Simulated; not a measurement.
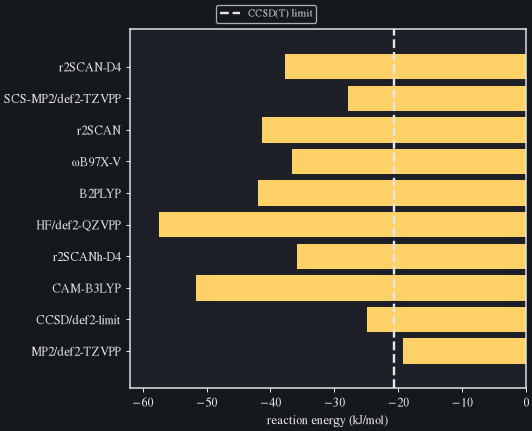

Electronic reaction energy of GeSi₂NH₇ClF ([F][GeH]([Cl])[N]([SiH3])[SiH3]) + HF (F) → GeHClF₂ ([F][GeH]([F])[Cl]) + Si₂NH₇ ([SiH3]N[SiH3]) (SMILES in brackets) at several levels (functionals in def2-TZVPP unless a basis is named), isolated molecules at PBE0-D4 triple-zeta geometries, minima by their frequencies, no zero-point or thermal terms. The line is frozen-core CCSD(T) at the basis limit (MP2 extrapolated from triple and quadruple zeta, plus CCSD(T) less MP2 in a smaller set). B2PLYP holds a correlation term that converges slowly with the basis, so part of the distance to the limit is basis error. No dispersion term is added to r2SCAN, B2PLYP and CAM-B3LYP. The distance of SCS-MP2/def2-TZVPP and MP2/def2-TZVPP to the limit includes basis error.

### Which level comes closest to the line (CCSD(T) limit), and which misses most?

Closest MP2/def2-TZVPP (−19.2 kJ/mol), against −20.6 kJ/mol; farthest HF/def2-QZVPP (−57.5 kJ/mol).

### Give the values.

```tsv
level	kJ/mol	less CCSD(T) limit
r2SCAN-D4	−37.8	−17.1
SCS-MP2/def2-TZVPP	−27.9	−7.2
r2SCAN	−41.3	−20.7
ωB97X-V	−36.6	−16.0
B2PLYP	−41.9	−21.3
HF/def2-QZVPP	−57.5	−36.8
r2SCANh-D4	−35.8	−15.2
CAM-B3LYP	−51.7	−31.1
CCSD/def2-limit	−24.8	−4.2
MP2/def2-TZVPP	−19.2	1.4
CCSD(T) limit	−20.6	0.0
```

Note: no scalar relativity up to krypton; outer-core shells are correlated without core-valence functions, which makes the correlated values less sure; one conformer of each flexible molecule.
